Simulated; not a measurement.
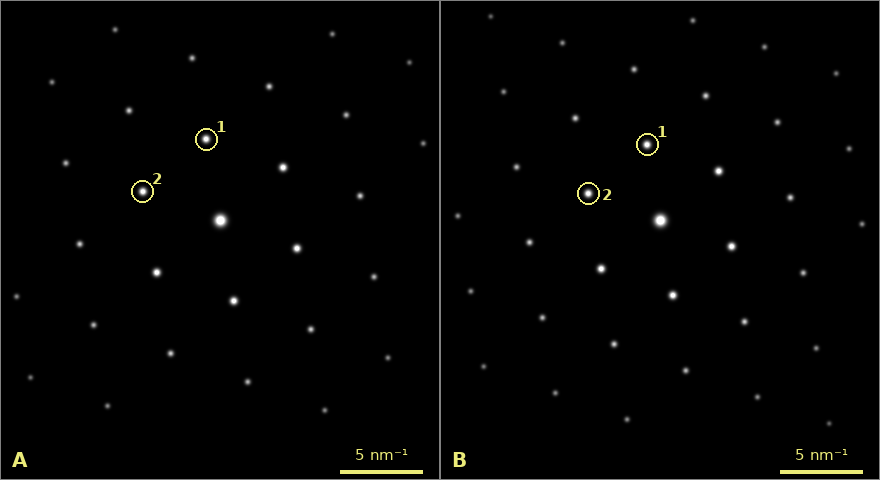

Kinematic electron diffraction patterns (120 kV, B = 0.5 Å², same scale) along [111] of the run's own cell, for the start and the end of one relaxation of Li2Se3 with the program, DFT PBE, scalar-relativistic, plane waves, PAW. k mesh 12×12×12. The start is a generated model structure, and the relaxation ends in the nearest stationary point of its symmetry, not necessarily the ground state. Spot 1 is -1 0 1 and spot 2 is 0 -1 1 in both.

Start structure:

```
CELL_PARAMETERS angstrom
1.98439 1.14569 7.18111
-1.98439 1.14569 7.18111
0.00000 -2.29137 7.18111
ATOMIC_POSITIONS crystal
Li 0.38143 0.38143 0.38143
Li 0.61857 0.61857 0.61857
Se 0.00000 0.00000 0.00000
Se 0.20310 0.20310 0.20310
Se 0.79690 0.79690 0.79690
```

> Which pattern belongs to the start structure, and which to the relaxed one?

A is the start: its cell gives d(1) = 1.984 Å, d(2) = 1.984 Å and an angle of 60.0°. B is the relaxed structure, with d(1) = 2.133 Å (+7.5 %), d(2) = 2.133 Å (+7.5 %) and 60.0°.

> Summarise the relaxation behind the change.

The volume changed by +42.0 % to 27.82 Å³ an atom; with the mean shift removed, the atoms moved by up to 0.62 Å relative to the cell; the space group stayed R-3m (No. 166); the free energy fell by 130 meV an atom. Relaxed cell: a = 9.164 Å, b = 9.164 Å, c = 9.164 Å, α = 26.92°, β = 26.92°, γ = 26.92°.

Timing: the PBE cell relaxation behind this (5 atoms in its input) needed 9.8 min on one thread of Arm Neoverse V2, with a peak memory of 0.8 GiB. Command: `dft run input.yaml --threads 1 --pin off --max-ram 2560MiB --backend cpu --events-out ev --progress --plain --runs-dir out`. The host was shared with other jobs. The program was a development build.
